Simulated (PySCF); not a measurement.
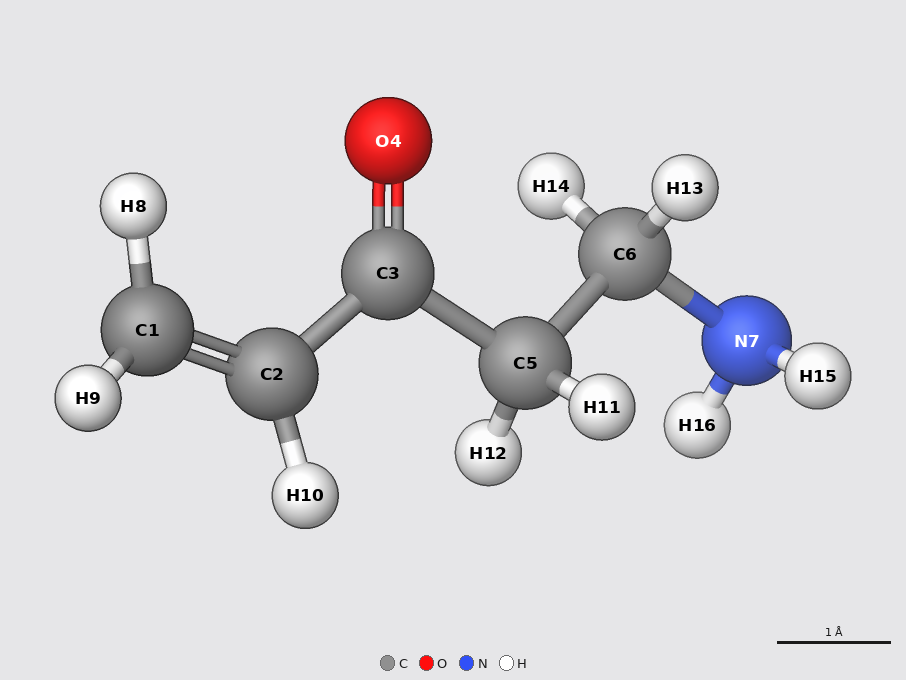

The view is orthographic, and the bar gives the scale. Geometry: a frame of a GFN2-xTB molecular-dynamics simulation, not a minimum.

Give an XYZ file in the frame of the picture: x to the right, y up, z towards the viewer, origin at the mean of the atomic positions.

```xyz
16
C5H9NO
C   -2.84  -0.04   1.57
C   -1.73  -0.43   0.91
C   -0.70   0.47   0.44
O   -0.70   1.65   0.60
C    0.53  -0.33  -0.12
C    1.41   0.64  -1.04
N    2.50  -0.13  -1.79
H   -2.97   1.07   1.78
H   -3.37  -0.65   2.24
H   -1.44  -1.51   0.89
H    1.21  -0.73   0.59
H    0.20  -1.13  -0.80
H    1.95   1.23  -0.30
H    0.76   1.24  -1.63
H    3.13  -0.45  -1.06
H    2.06  -0.89  -2.27
```

Time and hardware: the PBE0/pcSseg-1 NMR shielding run behind this (16 atoms in its input) took 52 s (wall time) on one thread (processor not recorded).
